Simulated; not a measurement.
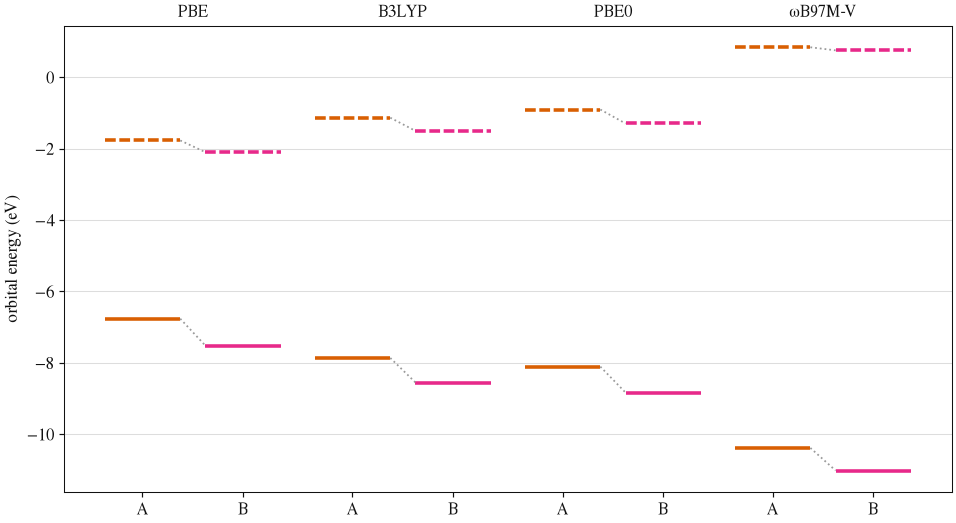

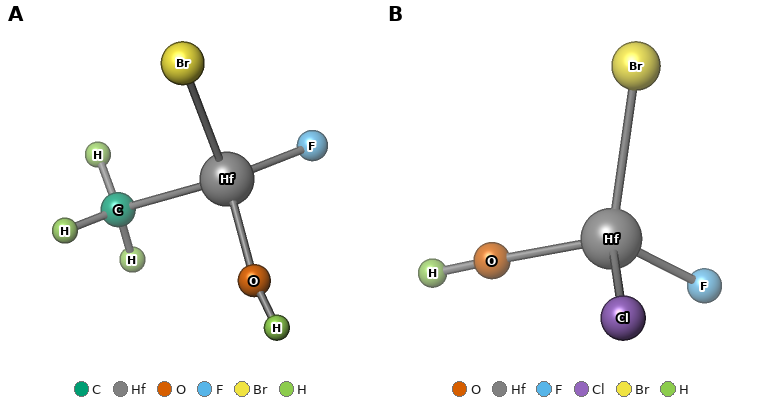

One change: A, CH₄BrFHfO (SMILES [CH3][Hf@@]([OH])([F])[Br]), becomes B, HfHOBrClF (SMILES [OH][Hf@]([F])([Cl])[Br]). CH₃ on Hf is replaced by Cl. HOMO (solid) and LUMO (dashed) computed in def2-TZVPP at PBE0-D4/def2-TZVP geometries, both minima by their frequencies, gas phase. Empty levels above zero depend strongly on the basis.

Q: What does the change do to HOMO and LUMO?

A: PBE: the HOMO falls by 0.76 eV, the LUMO falls by 0.33 eV, and the separation goes from 4.99 to 5.42 eV. B3LYP: the HOMO falls by 0.69 eV, the LUMO falls by 0.37 eV, and the separation goes from 6.73 to 7.05 eV. PBE0: the HOMO falls by 0.73 eV, the LUMO falls by 0.39 eV, and the separation goes from 7.20 to 7.54 eV. ωB97M-V: the HOMO falls by 0.63 eV, the LUMO falls by 0.09 eV, and the separation goes from 11.22 to 11.77 eV.

Q: Do the functionals agree on the effect?

A: They agree on the direction for both levels; the HOMO shift lies between −0.76 and −0.63 eV and the LUMO shift between −0.39 and −0.09 eV, while the separations themselves differ by up to 6.3 eV between functionals.

Caveats: core potentials past krypton; spin-orbit coupling is left out, and with Hf it can shift these values.
